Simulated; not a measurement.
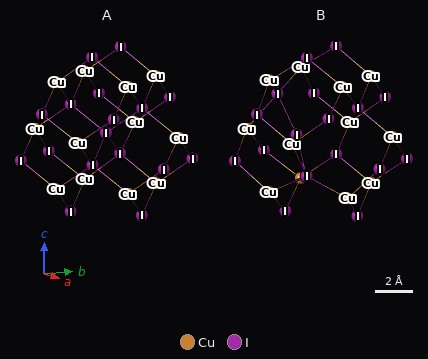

Two geometries of a defect cell of composition Cu31I33 (cell charge +2), drawn at one scale. One is the start of a relaxation, the other its converged end. The picture is a ball-and-stick view of the atoms within 5.8 Å of the atom that moves most (axes of the cell of the calculation (origin shifted)), seen slightly off an axis.

The calculation used an electronic-structure code, DFT, PBEsol, PAW, plane waves. (plane-wave cutoff 420 eV; k-point mesh 1 × 1 × 1; mesh shifted by (0.25, 0.25, 0.25); collinear spin; atoms relaxed in a fixed cell; force threshold 0.03 eV/Å; at most 80 steps)

Q: Which of the two is the end point?

A: Structure B is the relaxed one. An I atom moves most: 1.40 Å along −b. Largest moves by element: I 1.40 Å, Cu 0.41 Å. The cell stays as it was. Near-neighbour distances that change, for instance: I–I 2.580 → 3.673 Å, I–I 2.542 → 2.851 Å, Cu–I 2.536 → 2.642 Å, Cu–I 2.618 → 2.524 Å. Bonds break, among them: I–I (2.58 → 3.67 Å), I–I (2.59 → 3.68 Å). Bond angles that change, for instance: I–I–I 110.0° → 169.1°, Cu–I–I 109.9° → 79.0°, Cu–I–I 109.0° → 78.6°. Over 12 geometry steps the energy falls by 6.988 eV per cell of the calculation. Largest force component: 3.8 eV/Å at the start, 0.0047 eV/Å at the end. The program noted that the starting moments weren't kept. The run may lie on a higher electronic state than the lowest, so the end point isn't shown to be the ground-state structure. The run took 31 s on 1 × NVIDIA GB200 with 8 threads of Arm Neoverse-V2, peak memory 2.3 GiB.

Limits of the set-up: the cell is charged, on a uniform background, and energies carry no finite-size correction.
